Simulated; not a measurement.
# C2H6BFN (SMILES [CH2]N(C)BF), step by step

We compute a structure relaxation (UHF/STO-3G), then the harmonic vibrations, then a geometry optimisation (UHF/3-21G), then the harmonic vibrations of C2H6BFN. 

The results are computed with an electronic-structure code.

**1. The molecule**

C2H6BFN has 11 atoms, charge 0, and is taken as a doublet. As SMILES, `[CH2]N(C)BF`. The coordinates come from a PBE0-D4/def2-TZVP relaxation. This is one conformer, not always the lowest. The run starts from this shape.

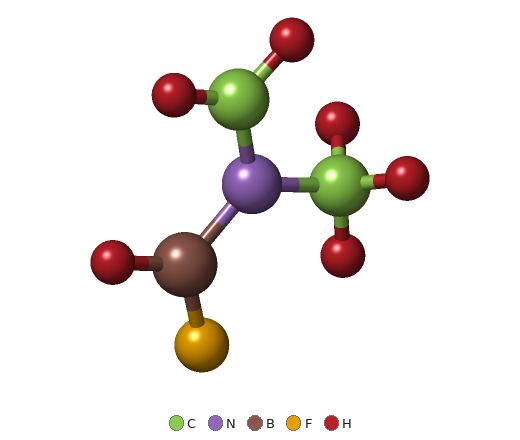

Viewed from a chosen angle; carbon green, nitrogen purple, boron brown, fluorine amber, hydrogen red.

**2. A geometry optimisation at UHF/STO-3G (start density atoms) (run 1)**

Input file input.yaml:

```yaml
crystal:
  periodic: [false, false, false]
  atoms:
    - {symbol: C, position_ang: [0.701600, -0.104700, 1.290600]}
    - {symbol: N, position_ang: [0.130900, -0.117000, 0.039400]}
    - {symbol: C, position_ang: [-0.917500, 0.860900, -0.196900]}
    - {symbol: B, position_ang: [0.535300, -1.024300, -0.960300]}
    - {symbol: F, position_ang: [-0.055300, -0.989500, -2.159600]}
    - {symbol: H, position_ang: [1.484100, -0.813100, 1.510600]}
    - {symbol: H, position_ang: [0.353500, 0.610300, 2.019600]}
    - {symbol: H, position_ang: [-1.295100, 0.759800, -1.211800]}
    - {symbol: H, position_ang: [-1.742000, 0.710000, 0.505000]}
    - {symbol: H, position_ang: [-0.528600, 1.873800, -0.062400]}
    - {symbol: H, position_ang: [1.398600, -1.823200, -0.753800]}
basis:
  gaussian:
    orbitals: STO-3G
magnetization:
  spin_polarized: true
  initial_magnetization: 1
hamiltonian:
  xc: hf
relax:
  f_tol: 0.002
output:
  orbitals: {seedname: orbitals}
```

On the command line:

```sh
$ dft run input.yaml --threads 1 --pin off --max-ram 3480MiB --events-out events.jsonl --progress --plain --runs-dir runs
```

What it wrote:

```text
Warning: RAYON_NUM_THREADS=1 ignored (pool sized by the plan → 1); use --threads N
The last accepted step is kept in runs//last_step.txt (removed where the run ends without a failure and the disk answers)
Functional definition: HF
  name "HF"
  exchange = exact_x
  correlation = 0
474 factors; integrals over basis functions are off by at most 1.6e-5 eV
mean field evaluation 1: about -6922.9503 eV, gradient 1.6e1 eV
mean field evaluation 2: about -6923.1262 eV, gradient 1.6e1 eV
mean field evaluation 4: about -6925.2898 eV, gradient 1.8e0 eV
mean field evaluation 8: about -6925.3584 eV, gradient 1.3e-4 eV
mean field -6925.35653065 eV, -254.5021583260 hartree, gradient 6.0e-5 eV, S^2 0.763624; 0 other end points of the search recorded, 0 dependent functions left out
the calculation of the forces begins
reference -6925.35653065 eV, -254.5021583260 hartree; 20, 19 occupied and 11, 12 virtual orbitals, 474 factors
relax step   1: F+E_penalty+E_count = -6925.35653065 eV  Δ(F+E_penalty+E_count) = +0.000e0 eV  max|allowed force component| = 2.707e0 eV/Å  Δτ_max = 0.0000 Å  (35 SCF iters, accepted)
these checks for a lower state are left out or cut short: starts, cluster_reference, orbital_swaps, neighbouring_geometries, increment
474 factors; integrals over basis functions are off by at most 1.5e-5 eV
mean field evaluation 16: about -6925.4860 eV, gradient 2.7e-4 eV
mean field -6925.48598095 eV, -254.5069155367 hartree, gradient 1.8e-5 eV, S^2 0.764105; 0 other end points of the search recorded, 0 dependent functions left out
the calculation of the forces begins
reference -6925.48598095 eV, -254.5069155367 hartree; 20, 19 occupied and 11, 12 virtual orbitals, 474 factors
relax step   2: F+E_penalty+E_count = -6925.48598095 eV  Δ(F+E_penalty+E_count) = -1.295e-1 eV  max|allowed force component| = 5.160e-1 eV/Å  Δτ_max = 0.0471 Å  (29 SCF iters, accepted)
these checks for a lower state are left out or cut short: starts, cluster_reference, orbital_swaps, neighbouring_geometries, increment
474 factors; integrals over basis functions are off by at most 1.5e-5 eV
mean field -6925.49084298 eV, -254.5070942133 hartree, gradient 1.6e-5 eV, S^2 0.764290; 0 other end points of the search recorded, 0 dependent functions left out
the calculation of the forces begins
reference -6925.49084298 eV, -254.5070942133 hartree; 20, 19 occupied and 11, 12 virtual orbitals, 474 factors
relax step   3: F+E_penalty+E_count = -6925.49084298 eV  Δ(F+E_penalty+E_count) = -4.862e-3 eV  max|allowed force component| = 7.249e-2 eV/Å  Δτ_max = 0.0083 Å  (30 SCF iters, accepted)
these checks for a lower state are left out or cut short: starts, cluster_reference, orbital_swaps, neighbouring_geometries, increment
474 factors; integrals over basis functions are off by at most 1.5e-5 eV
mean field evaluation 32: about -6925.4910 eV, gradient 1.6e-5 eV
mean field -6925.49096568 eV, -254.5070987225 hartree, gradient 1.6e-5 eV, S^2 0.764256; 0 other end points of the search recorded, 0 dependent functions left out
the calculation of the forces begins
reference -6925.49096568 eV, -254.5070987225 hartree; 20, 19 occupied and 11, 12 virtual orbitals, 474 factors
relax step   4: F+E_penalty+E_count = -6925.49096568 eV  Δ(F+E_penalty+E_count) = -1.227e-4 eV  max|allowed force component| = 7.493e-2 eV/Å  Δτ_max = 0.0049 Å  (30 SCF iters, accepted)
these checks for a lower state are left out or cut short: starts, cluster_reference, orbital_swaps, neighbouring_geometries, increment
474 factors; integrals over basis functions are off by at most 1.5e-5 eV
mean field -6925.49366032 eV, -254.5071977485 hartree, gradient 2.7e-5 eV, S^2 0.763911; 0 other end points of the search recorded, 0 dependent functions left out
the calculation of the forces begins
reference -6925.49366032 eV, -254.5071977485 hartree; 20, 19 occupied and 11, 12 virtual orbitals, 474 factors
relax step   5: F+E_penalty+E_count = -6925.49366032 eV  Δ(F+E_penalty+E_count) = -2.695e-3 eV  max|allowed force component| = 1.826e-1 eV/Å  Δτ_max = 0.0244 Å  (27 SCF iters, accepted)
these checks for a lower state are left out or cut short: starts, cluster_reference, orbital_swaps, neighbouring_geometries, increment
474 factors; integrals over basis functions are off by at most 1.5e-5 eV
mean field -6925.51959287 eV, -254.5081507522 hartree, gradient 1.5e-5 eV, S^2 0.761618; 0 other end points of the search recorded, 0 dependent functions left out
the calculation of the forces begins
reference -6925.51959287 eV, -254.5081507522 hartree; 20, 19 occupied and 11, 12 virtual orbitals, 474 factors
relax step   6: F+E_penalty+E_count = -6925.51959287 eV  Δ(F+E_penalty+E_count) = -2.593e-2 eV  max|allowed force component| = 4.443e-1 eV/Å  Δτ_max = 0.0851 Å  (35 SCF iters, accepted)
these checks for a lower state are left out or cut short: starts, cluster_reference, orbital_swaps, neighbouring_geometries, increment
474 factors; integrals over basis functions are off by at most 1.5e-5 eV
mean field -6925.52751281 eV, -254.5084418046 hartree, gradient 1.4e-5 eV, S^2 0.760741; 0 other end points of the search recorded, 0 dependent functions left out
the calculation of the forces begins
reference -6925.52751281 eV, -254.5084418046 hartree; 20, 19 occupied and 11, 12 virtual orbitals, 474 factors
relax step   7: F+E_penalty+E_count = -6925.52751281 eV  Δ(F+E_penalty+E_count) = -7.920e-3 eV  max|allowed force component| = 1.714e-1 eV/Å  Δτ_max = 0.0433 Å  (28 SCF iters, accepted)
these checks for a lower state are left out or cut short: starts, cluster_reference, orbital_swaps, neighbouring_geometries, increment
474 factors; integrals over basis functions are off by at most 1.5e-5 eV
mean field -6925.52709814 eV, -254.5084265657 hartree, gradient 1.5e-5 eV, S^2 0.760011; 0 other end points of the search recorded, 0 dependent functions left out
the calculation of the forces begins
reference -6925.52709814 eV, -254.5084265657 hartree; 20, 19 occupied and 11, 12 virtual orbitals, 474 factors
relax step   8: F+E_penalty+E_count = -6925.52709814 eV  Δ(F+E_penalty+E_count) = +4.147e-4 eV  max|allowed force component| = 1.516e-1 eV/Å  Δτ_max = 0.0652 Å  (28 SCF iters, rejected (line search))
these checks for a lower state are left out or cut short: starts, cluster_reference, orbital_swaps, neighbouring_geometries, increment
474 factors; integrals over basis functions are off by at most 1.5e-5 eV
mean field evaluation 64: about -6925.5294 eV, gradient 1.6e-1 eV
mean field -6925.52967878 eV, -254.5085214027 hartree, gradient 1.4e-5 eV, S^2 0.760446; 0 other end points of the search recorded, 0 dependent functions left out
the calculation of the forces begins
reference -6925.52967878 eV, -254.5085214027 hartree; 20, 19 occupied and 11, 12 virtual orbitals, 474 factors
relax step   9: F+E_penalty+E_count = -6925.52967878 eV  Δ(F+E_penalty+E_count) = -2.166e-3 eV  max|allowed force component| = 2.646e-2 eV/Å  Δτ_max = 0.0318 Å  (28 SCF iters, accepted)
these checks for a lower state are left out or cut short: starts, cluster_reference, orbital_swaps, neighbouring_geometries, increment
474 factors; integrals over basis functions are off by at most 1.5e-5 eV
mean field -6925.53115264 eV, -254.5085755660 hartree, gradient 1.4e-5 eV, S^2 0.760296; 0 other end points of the search recorded, 0 dependent functions left out
the calculation of the forces begins
reference -6925.53115264 eV, -254.5085755660 hartree; 20, 19 occupied and 11, 12 virtual orbitals, 474 factors
relax step  10: F+E_penalty+E_count = -6925.53115264 eV  Δ(F+E_penalty+E_count) = -1.474e-3 eV  max|allowed force component| = 3.541e-2 eV/Å  Δτ_max = 0.0667 Å  (28 SCF iters, accepted)
these checks for a lower state are left out or cut short: starts, cluster_reference, orbital_swaps, neighbouring_geometries, increment
474 factors; integrals over basis functions are off by at most 1.5e-5 eV
mean field -6925.53145554 eV, -254.5085866973 hartree, gradient 1.4e-5 eV, S^2 0.760327; 0 other end points of the search recorded, 0 dependent functions left out
the calculation of the forces begins
reference -6925.53145554 eV, -254.5085866973 hartree; 20, 19 occupied and 11, 12 virtual orbitals, 474 factors
relax step  11: F+E_penalty+E_count = -6925.53145554 eV  Δ(F+E_penalty+E_count) = -3.029e-4 eV  max|allowed force component| = 2.957e-2 eV/Å  Δτ_max = 0.0171 Å  (29 SCF iters, accepted)
these checks for a lower state are left out or cut short: starts, cluster_reference, orbital_swaps, neighbouring_geometries, increment
474 factors; integrals over basis functions are off by at most 1.5e-5 eV
mean field -6925.53159420 eV, -254.5085917930 hartree, gradient 1.4e-5 eV, S^2 0.760376; 0 other end points of the search recorded, 0 dependent functions left out
the calculation of the forces begins
reference -6925.53159420 eV, -254.5085917930 hartree; 20, 19 occupied and 11, 12 virtual orbitals, 474 factors
relax step  12: F+E_penalty+E_count = -6925.53159420 eV  Δ(F+E_penalty+E_count) = -1.387e-4 eV  max|allowed force component| = 7.663e-3 eV/Å  Δτ_max = 0.0094 Å  (30 SCF iters, accepted)
these checks for a lower state are left out or cut short: starts, cluster_reference, orbital_swaps, neighbouring_geometries, increment
474 factors; integrals over basis functions are off by at most 1.4e-5 eV
mean field evaluation 96: about -6925.5316 eV, gradient 1.4e-5 eV
mean field -6925.53163068 eV, -254.5085931335 hartree, gradient 1.4e-5 eV, S^2 0.760376; 0 other end points of the search recorded, 0 dependent functions left out
the calculation of the forces begins
reference -6925.53163068 eV, -254.5085931335 hartree; 20, 19 occupied and 11, 12 virtual orbitals, 474 factors
relax step  13: F+E_penalty+E_count = -6925.53163068 eV  Δ(F+E_penalty+E_count) = -3.648e-5 eV  max|allowed force component| = 1.221e-2 eV/Å  Δτ_max = 0.0074 Å  (31 SCF iters, accepted)
these checks for a lower state are left out or cut short: starts, cluster_reference, orbital_swaps, neighbouring_geometries, increment
474 factors; integrals over basis functions are off by at most 1.4e-5 eV
mean field -6925.53164066 eV, -254.5085935003 hartree, gradient 1.4e-5 eV, S^2 0.760390; 0 other end points of the search recorded, 0 dependent functions left out
the calculation of the forces begins
reference -6925.53164066 eV, -254.5085935003 hartree; 20, 19 occupied and 11, 12 virtual orbitals, 474 factors
relax step  14: F+E_penalty+E_count = -6925.53164066 eV  Δ(F+E_penalty+E_count) = -9.982e-6 eV  max|allowed force component| = 1.590e-2 eV/Å  Δτ_max = 0.0119 Å  (30 SCF iters, accepted)
these checks for a lower state are left out or cut short: starts, cluster_reference, orbital_swaps, neighbouring_geometries, increment
474 factors; integrals over basis functions are off by at most 1.4e-5 eV
mean field -6925.53167153 eV, -254.5085946347 hartree, gradient 1.4e-5 eV, S^2 0.760376; 0 other end points of the search recorded, 0 dependent functions left out
the calculation of the forces begins
reference -6925.53167153 eV, -254.5085946347 hartree; 20, 19 occupied and 11, 12 virtual orbitals, 474 factors
relax step  15: F+E_penalty+E_count = -6925.53167153 eV  Δ(F+E_penalty+E_count) = -3.087e-5 eV  max|allowed force component| = 6.241e-3 eV/Å  Δτ_max = 0.0033 Å  (31 SCF iters, accepted)
these checks for a lower state are left out or cut short: starts, cluster_reference, orbital_swaps, neighbouring_geometries, increment
474 factors; integrals over basis functions are off by at most 1.4e-5 eV
mean field -6925.53167566 eV, -254.5085947865 hartree, gradient 1.4e-5 eV, S^2 0.760367; 0 other end points of the search recorded, 0 dependent functions left out
the calculation of the forces begins
reference -6925.53167566 eV, -254.5085947865 hartree; 20, 19 occupied and 11, 12 virtual orbitals, 474 factors
relax step  16: F+E_penalty+E_count = -6925.53167566 eV  Δ(F+E_penalty+E_count) = -4.130e-6 eV  max|allowed force component| = 2.461e-3 eV/Å  Δτ_max = 0.0018 Å  (31 SCF iters, accepted)
these checks for a lower state are left out or cut short: starts, cluster_reference, orbital_swaps, neighbouring_geometries, increment
474 factors; integrals over basis functions are off by at most 1.4e-5 eV
mean field -6925.53167664 eV, -254.5085948225 hartree, gradient 1.4e-5 eV, S^2 0.760364; 0 other end points of the search recorded, 0 dependent functions left out
the calculation of the forces begins
reference -6925.53167664 eV, -254.5085948225 hartree; 20, 19 occupied and 11, 12 virtual orbitals, 474 factors
relax step  17: F+E_penalty+E_count = -6925.53167664 eV  Δ(F+E_penalty+E_count) = -9.788e-7 eV  max|allowed force component| = 1.083e-3 eV/Å  Δτ_max = 0.0011 Å  (31 SCF iters, accepted)
474 factors; integrals over basis functions are off by at most 1.4e-5 eV
mean field evaluation 128: about -6925.5317 eV, gradient 1.7e-4 eV
mean field -6925.53167664 eV, -254.5085948225 hartree, gradient 1.4e-5 eV, S^2 0.760364; 1 other end points of the search recorded, 0 dependent functions left out
the calculation of the forces begins
reference -6925.53167664 eV, -254.5085948225 hartree; 20, 19 occupied and 11, 12 virtual orbitals, 474 factors
Total energy: -6925.53167664 eV, -254.5085948225 hartree
Atom 0 at     0.809123    -0.017486     1.288672 Å, force    -0.000058    -0.000528     0.000688 eV/Å
Atom 1 at     0.151123    -0.106080     0.017955 Å, force    -0.000608     0.000653     0.000249 eV/Å
Atom 2 at    -0.916885     0.886288    -0.214877 Å, force    -0.000482    -0.001083    -0.000017 eV/Å
Atom 3 at     0.537426    -1.024123    -0.974496 Å, force     0.000592     0.000240     0.000164 eV/Å
Atom 4 at    -0.070955    -1.027955    -2.136016 Å, force    -0.000254    -0.000199    -0.000267 eV/Å
Atom 5 at     1.501843    -0.817388     1.521905 Å, force    -0.000058     0.000350    -0.000067 eV/Å
Atom 6 at     0.239229     0.413268     2.105272 Å, force     0.000249    -0.000151    -0.000730 eV/Å
Atom 7 at    -1.349103     0.719877    -1.199432 Å, force     0.000426     0.000023     0.000090 eV/Å
Atom 8 at    -1.704967     0.791850     0.534150 Å, force     0.000148     0.000392     0.000051 eV/Å
Atom 9 at    -0.525620     1.904391    -0.173110 Å, force     0.000147     0.000363    -0.000017 eV/Å
Atom 10 at     1.394285    -1.779641    -0.749622 Å, force    -0.000101    -0.000060    -0.000144 eV/Å
Dipole moment:    -0.108875     0.157458     0.195489 e Å
```

It took 12 s on 1 thread of Intel Xeon 6975P-C (Granite Rapids), shared host; peak memory 0.14 GiB.

The path in brief:

```
step  energy from the first frame kept (eV)  largest force (eV/Å)
   1                                 0.0000                2.9265
   2                                -0.1294                0.5439
   3                                -0.1343                0.1079
   4                                -0.1344                0.1115
   5                                -0.1371                0.2082
   6                                -0.1631                0.4587
   7                                -0.1710                0.1865
   8                                -0.1706                0.2232
   9                                -0.1731                0.0289
  10                                -0.1746                0.0446
  11                                -0.1749                0.0350
  12                                -0.1751                0.0079
  13                                -0.1751                0.0171
  14                                -0.1751                0.0192
  15                                -0.1751                0.0077
  16                                -0.1751                0.0029
  17                                -0.1751                0.0012
```

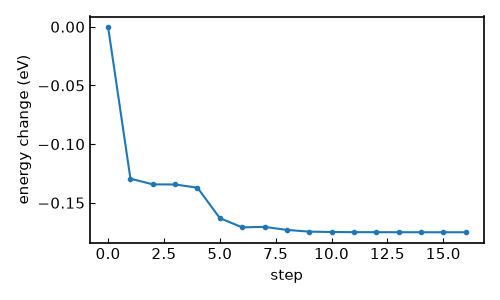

Energy along the run.

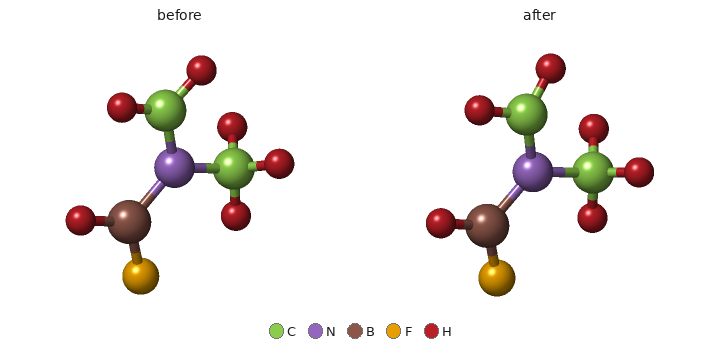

Before and after, at one scale.

After the run. Bond lengths: C1–N2 1.434 Å, N2–C3 1.476 Å, N2–B4 1.406 Å, B4–F5 1.311 Å, C1–H6 1.084 Å, C1–H7 1.085 Å, C3–H8 1.088 Å, C3–H9 1.091 Å, C3–H10 1.091 Å, B4–H11 1.164 Å. Some angles: C1–N2–C3 115.5°, C1–N2–B4 122.7°, C3–N2–B4 121.8°, N2–B4–F5 120.0°, N2–C1–H6 116.0°, N2–C1–H7 116.8°, N2–C3–H8 109.1°, N2–C3–H9 110.9°, N2–C3–H10 111.2°, N2–B4–H11 119.3°.

**3. The harmonic vibrations at UHF/STO-3G (start density atoms) (run 2)**

Input file in.yaml:

```yaml
crystal:
  periodic: [false, false, false]
  atoms:
    - {symbol: C, position_ang: [0.809123, -0.017486, 1.288672]}
    - {symbol: N, position_ang: [0.151123, -0.106080, 0.017955]}
    - {symbol: C, position_ang: [-0.916885, 0.886288, -0.214877]}
    - {symbol: B, position_ang: [0.537426, -1.024123, -0.974496]}
    - {symbol: F, position_ang: [-0.070955, -1.027955, -2.136016]}
    - {symbol: H, position_ang: [1.501843, -0.817388, 1.521905]}
    - {symbol: H, position_ang: [0.239229, 0.413268, 2.105272]}
    - {symbol: H, position_ang: [-1.349103, 0.719877, -1.199432]}
    - {symbol: H, position_ang: [-1.704967, 0.791850, 0.534150]}
    - {symbol: H, position_ang: [-0.525620, 1.904391, -0.173110]}
    - {symbol: H, position_ang: [1.394285, -1.779641, -0.749622]}
basis:
  gaussian:
    orbitals: STO-3G
magnetization:
  spin_polarized: true
  initial_magnetization: 1
hamiltonian:
  xc: hf
phonons:
  temperatures:
    t_min: 298.15
    t_max: 298.15
    t_step: 1
```

On the command line:

```sh
$ dft run in.yaml --threads 1 --pin off --max-ram 3480MiB --events-out events.jsonl --progress --plain --runs-dir runs
```

What it wrote (excerpt; [...] marks lines left out):

```text
Warning: RAYON_NUM_THREADS=1 ignored (pool sized by the plan → 1); use --threads N
Functional definition: HF
  name "HF"
[...]
472 factors; integrals over basis functions are off by at most 1.5e-5 eV
[...]
mean field -6925.53166413 eV, -254.5085943628 hartree, gradient 5.9e-5 eV, S^2 0.760363; 0 other end points of the search recorded, 0 dependent functions left out
[...]
reference -6925.53166413 eV, -254.5085943628 hartree; 20, 19 occupied and 11, 12 virtual orbitals, 472 factors
[...]
472 factors; integrals over basis functions are off by at most 1.5e-5 eV
[...]
mean field -6925.53149757 eV, -254.5085882420 hartree, gradient 2.4e-6 eV, S^2 0.760325; 0 other end points of the search recorded, 0 dependent functions left out
[...]
reference -6925.53149757 eV, -254.5085882420 hartree; 20, 19 occupied and 11, 12 virtual orbitals, 472 factors
[...]
472 factors; integrals over basis functions are off by at most 1.5e-5 eV
[...]
Atom 3 at     0.537426    -1.024123    -0.974496 Å, force     0.000575     0.000262     0.000134 eV/Å
Atom 4 at    -0.070955    -1.027955    -2.136016 Å, force    -0.000264    -0.000191    -0.000273 eV/Å
Atom 5 at     1.501843    -0.817388     1.521905 Å, force    -0.000081     0.000364    -0.000076 eV/Å
Atom 6 at     0.239229     0.413268     2.105272 Å, force     0.000242    -0.000183    -0.000753 eV/Å
Atom 7 at    -1.349103     0.719877    -1.199432 Å, force     0.000424     0.000022     0.000101 eV/Å
Atom 8 at    -1.704967     0.791850     0.534150 Å, force     0.000132     0.000416     0.000057 eV/Å
Atom 9 at    -0.525620     1.904391    -0.173110 Å, force     0.000154     0.000367    -0.000012 eV/Å
Atom 10 at     1.394285    -1.779641    -0.749622 Å, force    -0.000089    -0.000061    -0.000104 eV/Å
Dipole moment:    -0.108875     0.157458     0.195488 e Å
Vibrations: 157.70 225.33 262.75 276.14 351.76 437.34 629.66 781.57 985.15 1049.17 1205.39 1253.64 1311.86 1317.78 1477.60 1556.47 1708.35 1737.09 1761.06 1807.83 1830.13 3244.11 3546.45 3616.55 3712.28 3745.76 3798.01 cm⁻¹, zero-point energy 2.714444 eV
```

It took 25 s on 1 thread of Intel Xeon 6975P-C (Granite Rapids), shared host; peak memory 0.098 GiB.

(Continued in part 2 of 2.)
